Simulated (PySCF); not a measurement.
# BeF2···C2H4 (SMILES [F][Be][F].C=C): what the fields show

Input file:

```
{"job": {"kind": "inter", "xc": "wB97M-D3(BJ)", "basis": "def2-TZVPD", "pairs": false}, "charge": 0, "multiplicity": 1, "parts": [{"atoms": "0-2", "charge": 0, "multiplicity": 1}, {"atoms": "3-8", "charge": 0, "multiplicity": 1}]}
F     -1.521827    -0.406793     0.208027
Be    -0.221341    -0.941620     0.010226
F      1.076443    -0.810553    -0.550124
C      0.008562    -2.564239     1.614676
C     -0.432725    -3.172632     0.503128
H      1.077853    -2.466715     1.817506
H     -0.690926    -2.178053     2.359991
H     -1.502224    -3.296497     0.316262
H      0.266526    -3.587305    -0.227205
```

Run with:

```sh
OMP_NUM_THREADS=1 python cluster_run.py task.json out
```

Geometry: PBE0-D3(BJ)/def2-SVPD.

Theory: wB97M-D3(BJ)/def2-TZVPD, SCF density, gas phase in PySCF.

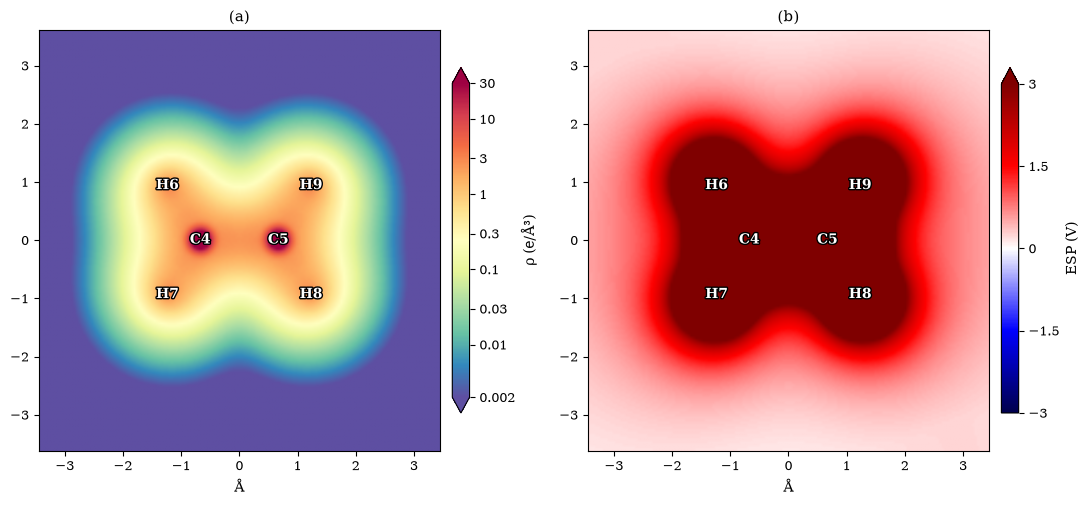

Figure 1. (a) total electron density; (b) electrostatic potential on the plane of atoms C5, C4 and H6.

> What do the fields say about this system?

The section cuts through C and H sites. C–C (1.34 Å): ρ is about 2.3 e/Å³ halfway. C–H (1.09 Å): the density is about 2 e/Å³ at the midpoint. The potential has no marked negative region in this plane.

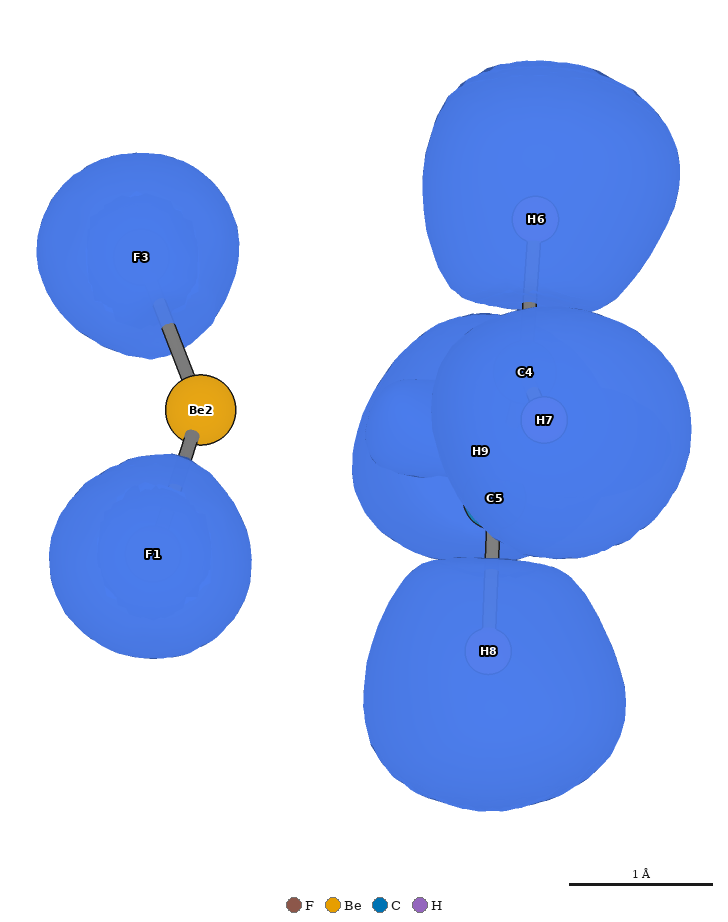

Figure 2. Isosurface of the ELF at 0.8 (blue), seen at a tilt. Core shells and regions of very low density are left out.

> Where are the electrons localised?

At this value the surface marks out one region between bonded C–C atoms (shared pairs), four regions around hydrogen nuclei and two regions wrapped around F (the valence shell of each).


C4···Be2 (2.29 Å): the ELF peaks at about 0.80 in the valence shell of C, 0.9 Å from its nucleus, and is about 0.70 at the midpoint. C–C (1.34 Å): the ELF peaks at about 0.95 between the atoms; a multiple bond.

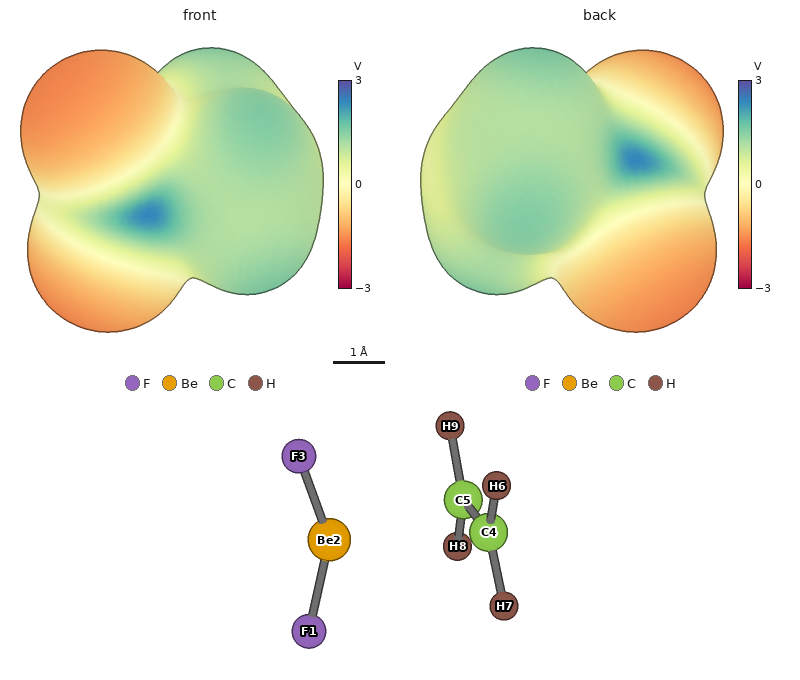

Figure 3. The molecular electrostatic potential painted on the density surface at 0.002 e/bohr³, seen from the front and from behind; red is negative and blue positive. The bare structure is drawn below in the same view.

> Where is the surface potential most negative and most positive?

The most negative region (about −1.5 V) lies over F1 and F3, the most positive (about +2.3 V) over Be2.

The PySCF run behind this (9 atoms in its input) took 44 s of wall time on one thread of Arm Neoverse V2, with a peak memory of 0.65 GiB. The host was shared with other jobs.
